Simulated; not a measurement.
Consider Hg chain started as a dimerised line.

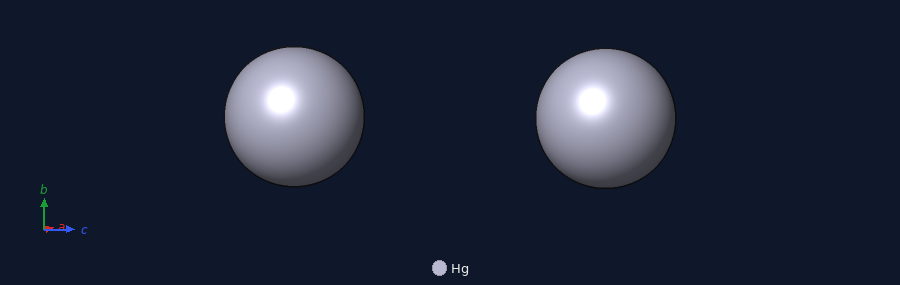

The structure (mercury light grey).

The cell holds 2 atoms: 2 Hg. Its edges and angles: a = 7.500 Å, b = 7.500 Å, c = 6.650 Å, α = 90.0°, β = 90.0°, γ = 90.0°. Vacuum lies along a and b. The structure's axis is c.

```
Hg
1.0
     7.50000    0.00000    0.00000
     0.00000    7.50000    0.00000
     0.00000    0.00000    6.64953
Hg
2
Cartesian
  3.7500 3.7500 6.4833
  3.7500 3.7500 3.1585
```

Method: DFT r2SCAN, plane waves, PAW; channels and complex bands of a perfect chain. Settings: cutoff 500 eV, 1×1×13 k-mesh, smearing width 0.05 eV. Spin-orbit coupling is left out.

Predict the electronic bands.

The 40 valence electrons fill 20 bands exactly, which allows a gap. The path shows a direct gap of 2.99 eV (valence top at Γ, conduction bottom at Γ).

The electronic bands at the labelled points (eV, zero at the Fermi level):

| point | band 17 | band 18 | band 19 | band 20 | band 21 | band 22 | band 23 | band 24 |
| --- | --- | --- | --- | --- | --- | --- | --- | --- |
| Γ | -6.34 | -6.18 | -4.36 | -1.50 | 1.49 | 2.23 | 2.23 | 3.66 |
| Z | -6.56 | -6.56 | -3.56 | -3.56 | 3.24 | 3.24 | 3.24 | 3.24 |

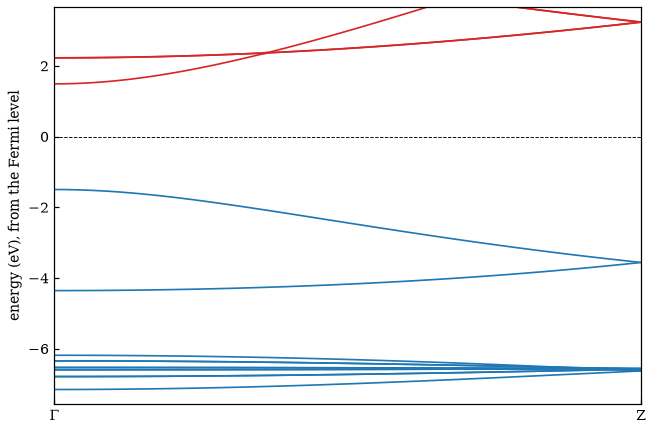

Electronic bands along the path; lines of filled and empty bands in two colours.

Measured cost: 58 s on 4 threads of Arm Neoverse V2, shared host (SCF, transmission, bands and DOS, r2SCAN, Hg, 2 atoms, k-mesh 1×1×13, cutoff 500 eV).

[Logs are printed without paths, hosts, clocks, repeated set-up lines and the standing remarks that a program may print on its own settings, such as how far it seeks lower states.]

[Hosts, paths, dates, database ids (printed as entryN), source tags and the programs' standing remarks are cut or masked in the printed files.]
